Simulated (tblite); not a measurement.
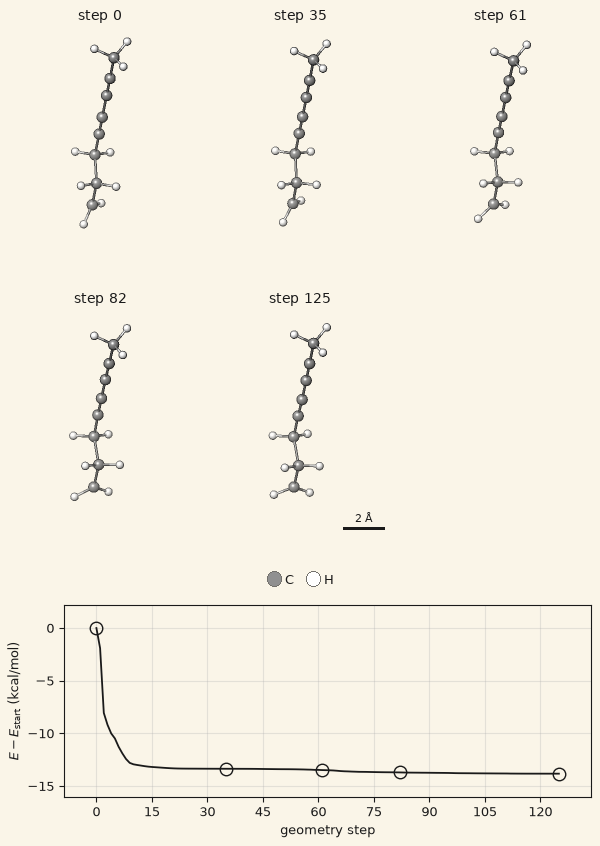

Frames of a relaxation of C₈H₉ (multiplicity 2), marked on the history of the run. A ball-and-stick model, seen from a free direction.

The calculation used GFN2-xTB geometry optimisation, gas phase (tblite). 

Describe the path.

Answer. The largest move after the best rigid fit is that of an H atom, 0.86 Å. Largest moves by element: H 0.86 Å, C 0.17 Å. Among the contacts that change: C–C 1.535 → 1.358 Å, C–C 1.524 → 1.566 Å, C–C 1.469 → 1.442 Å, C–C 1.482 → 1.465 Å. Bond angles that change, for instance: C–C–H 110.7° → 107.2°, H–C–H 105.6° → 108.5°, C–C–H 108.1° → 110.9°. Over 125 geometry steps the energy falls by 13.8 kcal/mol. From step 0 to 35: an H atom moves most (0.16 Å), energy −13.4 kcal/mol. From step 35 to 61: an H atom moves most (0.34 Å), energy −0.12 kcal/mol. From step 61 to 82: an H atom moves most (0.33 Å), energy −0.22 kcal/mol. From step 82 to 125: an H atom moves most (0.23 Å), energy −0.12 kcal/mol.

Timing: the GFN2-xTB geometry optimisation behind this (17 atoms in its input) took 0.61 s on one thread of Arm Neoverse V2, with a peak memory of 0.18 GiB. The host was shared with other jobs.
